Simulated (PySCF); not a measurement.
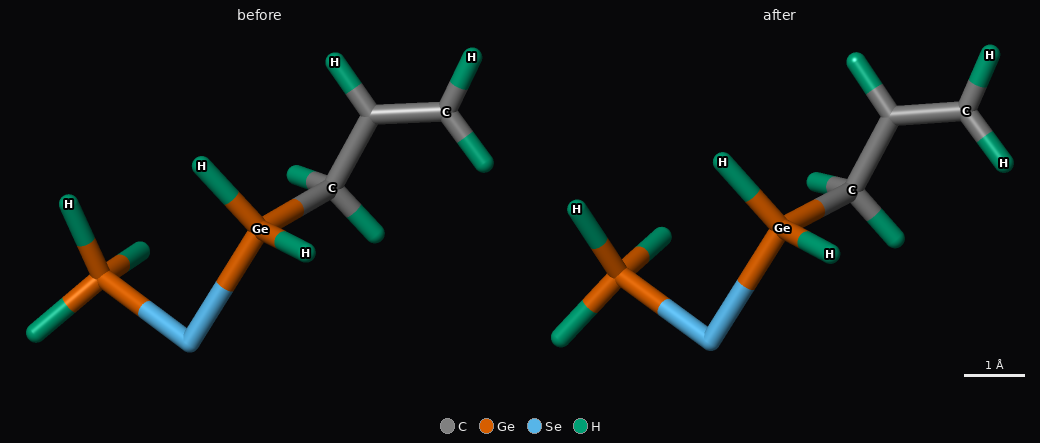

The structure of C$_{3}$H$_{10}$Ge$_{2}$Se before (left) and after (right) a relaxation, at one scale.

Style: stick. Shown from a free direction.

The start comes from GFN2-xTB.

Theory: PBE0-D3(BJ)/def2-SVP geometry optimisation, gas phase (PySCF). 

What changed between the two?

The energy falls by 10.9 kJ/mol in 9 geometry steps. The largest moves after the best rigid fit, 0.27 Å, are those of H atoms. By element the largest moves are H 0.27 Å, C 0.06 Å, Ge 0.06 Å, Se 0.03 Å. Some distances before and after: Ge–H 1.498 → 1.537 Å, Ge–Se 2.321 → 2.352 Å, C–Ge 1.999 → 1.970 Å, Ge–H 1.520 → 1.543 Å. Among the angles between lasting bonds that change: H–Ge–H 106.4° → 110.6°.

The PBE0-D3(BJ)/def2-SVP geometry optimisation behind this (16 atoms in its input) needed 5.3 min of wall time on one thread (processor not recorded).
